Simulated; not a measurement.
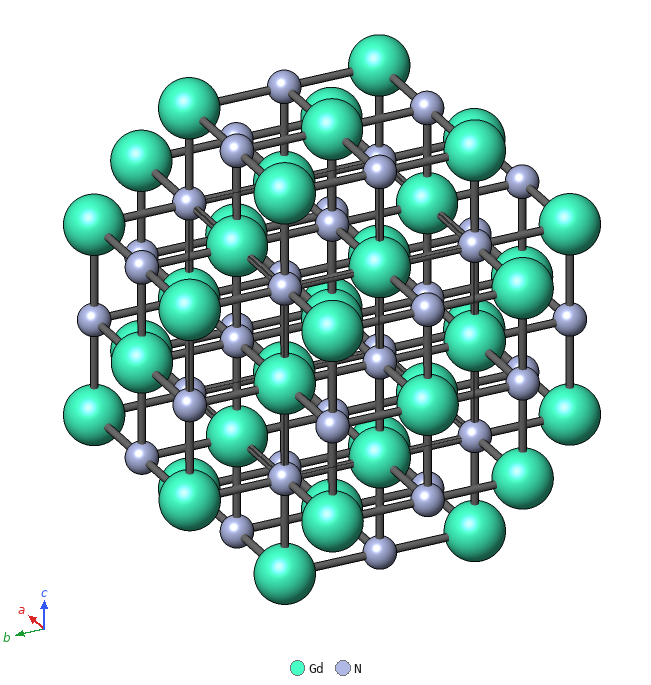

The crystal in a ball-and-stick representation, seen from a general direction. Thin lines show the conventional unit cell, with boundary atoms drawn in all their periodic places. Atoms just outside the outline that bond to atoms inside are added.

Cell constants: a = 4.98 Å, b = 4.98 Å, c = 4.98 Å, α = 90.00°, β = 90.00°, γ = 90.00°.

Connected in the drawing: Gd–N up to 3.14 Å (cut-off distances).

The composition is GdN.

Question: Which of the Bravais lattices applies?

Answer: Face-centred cubic.

Question: What is the Hermann-Mauguin symbol of the space group?

Answer: Fm-3m (No. 225), with Gd on 4b and N on 4a.

Question: Structure type?

Answer: Rock salt (NaCl type).

Question: What surrounds each Gd atom?

Answer: Each Gd has six N in an octahedral arrangement at about 2.5 Å.

Question: How is N coordinated?

Answer: Six Gd in an octahedral arrangement at about 2.5 Å.

Question: What kind of network do the bonds form?

Answer: The bonds build a three-dimensional framework.

Provenance: a structure type known for this compound. The cell was then strained or its atoms displaced on purpose. The program was used for an electronic-structure calculation on it.

A run of the PBE single point with spin-orbit coupling behind this (2 atoms in its input) took 21 s of wall time on 4 threads of Intel Xeon Platinum 8488C (Sapphire Rapids), with a peak memory of 0.78 GiB. The command was `dft run input.yaml --threads 4 --pin off --max-ram 8192MiB --backend cpu --events-out ev --progress --plain --runs-dir out`. The host was shared, and the program was a development build.
